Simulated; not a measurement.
The system is Ir wire along [110], 4 atoms a period.

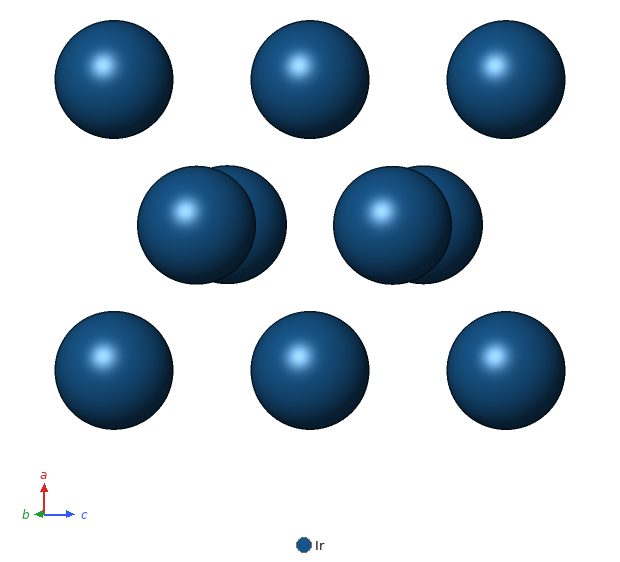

The structure (iridium blue). 1×1×2 cells are drawn. Some periodic images of atoms are drawn too.

The cell holds 4 atoms: 4 Ir. Its edges and angles: a = 10.670 Å, b = 9.537 Å, c = 2.581 Å, α = 90.0°, β = 90.0°, γ = 90.0°. Vacuum lies along a and b. The structure's axis is c.

```xyz
4
Lattice="10.6700 0.0000 0.0000 0.0000 9.5370 0.0000 0.0000 0.0000 2.5812" Properties=species:S:1:pos:R:3
Ir    3.4449    4.7683    0.0000
Ir    7.2251    4.7683    0.0000
Ir    5.3350    3.5237    1.2906
Ir    5.3350    6.0128    1.2906
```

Method: DFT PBE, plane waves, PAW; bands of a perfect wire; PAW set soft_1. Run with cutoff 420 eV, 1×1×31 k-mesh, smearing width 0.05 eV, PAW set soft 1. Spin-orbit coupling is left out.

What does the calculation give for the electronic bands?

An even count of 68 valence electrons could fill 34 bands, but bands overlap in energy here, so the system is a metal. Of the bands kept, 3 cross the Fermi level on this path.

Electronic bands along the path, in eV, zero at the Fermi level:

| point | band 32 | band 33 | band 34 | band 35 | band 36 | band 37 | band 38 | band 39 |
| --- | --- | --- | --- | --- | --- | --- | --- | --- |
| Γ | -0.79 | -0.76 | -0.51 | -0.44 | 0.61 | 0.72 | 0.73 | 1.21 |
| Z | -0.61 | 0.17 | 0.24 | 0.91 | 1.01 | 3.26 | 3.60 | 4.27 |

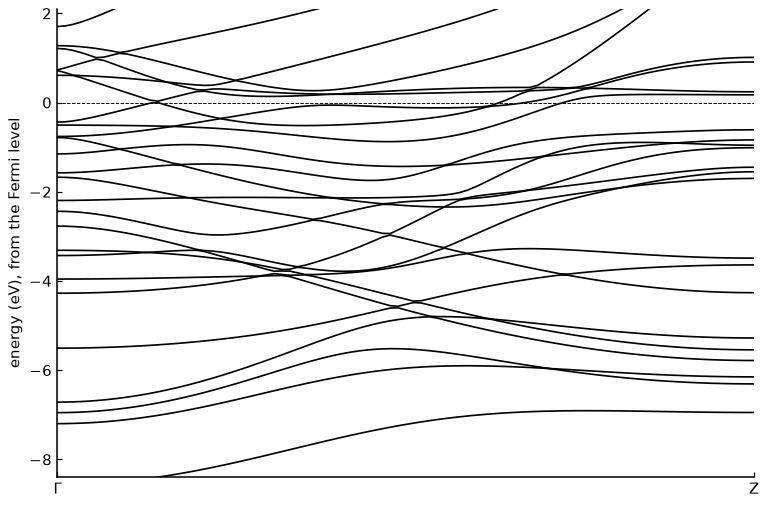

Electronic bands along the path.

Cost of the run (SCF, bands and DOS, PBE, Ir, 4 atoms, k-mesh 1×1×31, cutoff 420 eV): 9.1 s of wall time on 4 threads of Arm Neoverse V1, shared host.

[Logs are printed without paths, hosts, clocks, repeated set-up lines and the standing remarks that a program may print on its own settings, such as how far it seeks lower states.]

[Hosts, paths, dates, database ids (printed as entryN), source tags and the programs' standing remarks are cut or masked in the printed files.]
